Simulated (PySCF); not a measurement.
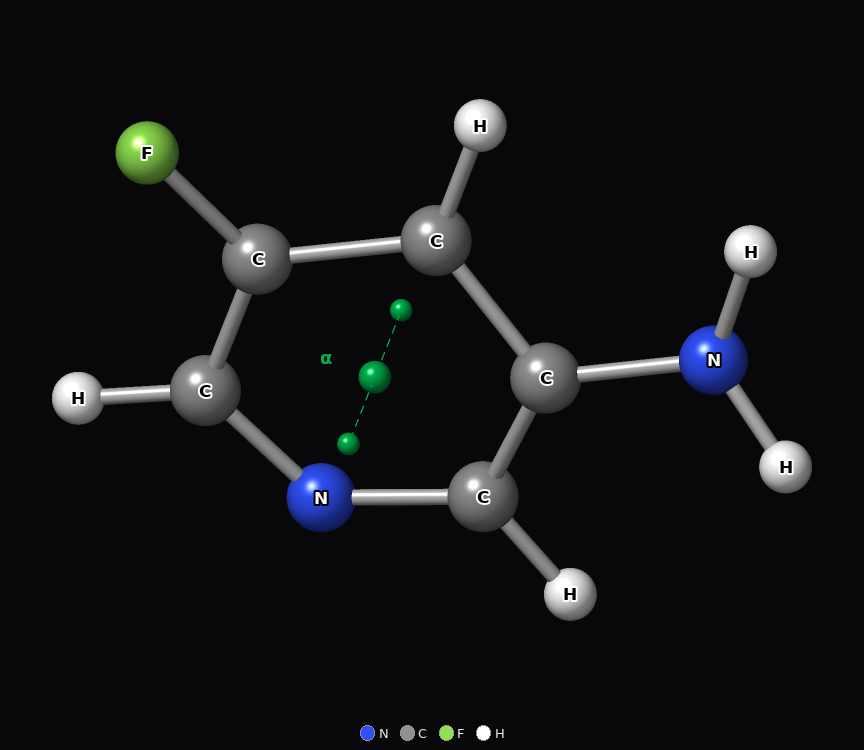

The small points mark where nucleus-independent chemical shifts (NICS) were computed: at the centre of each lettered ring and 1 Å above and below it. Geometry: a distorted geometry made from a computed GFN2-xTB structure, not a minimum. Properties computed with GIAO PBE0/pcSseg-1 NMR shielding, non-relativistic, gas phase (PySCF 2.14.0).

Give NICS(0), NICS(1) and the out-of-plane component NICS(1)zz for each ring (means of the two sides).

```json
{"ring": "α", "members": "C5N", "NICS(0)": "−8.9", "NICS(1)": "−10.1", "NICS(1)zz": "−23.7"}
```

Values in ppm.

What do the values say about the ring currents?

Answer. Ring α: diatropic, as in an aromatic ring. NICS is one index among several.

Cost: the PBE0/pcSseg-1 NMR shielding run behind this (13 atoms in its input) needed 32 s on one thread of Arm Neoverse N1, with a peak memory of 0.74 GiB. The host was shared with other jobs, which can slow a run.
